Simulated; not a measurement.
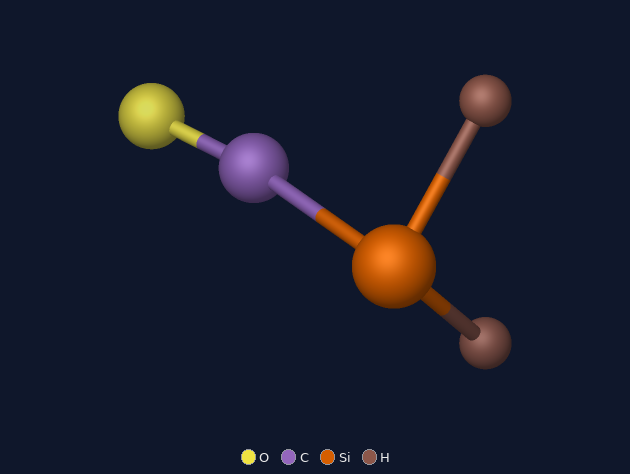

Computed geometry: PBE0-D4/def2-TZVP optimisation. No frequency run is at hand to confirm it as a minimum. Level of theory: RKS PBE0-D4/def2-TZVP.

Q: Estimate the dipole moment.

A: 0.51 D.

Cost: the PBE0-D4/def2-TZVP run behind this (5 atoms in its input) needed 9.5 s (wall time) on 2 threads of AMD EPYC 7B13. The host was shared, so the time is rough. The program was a development build.
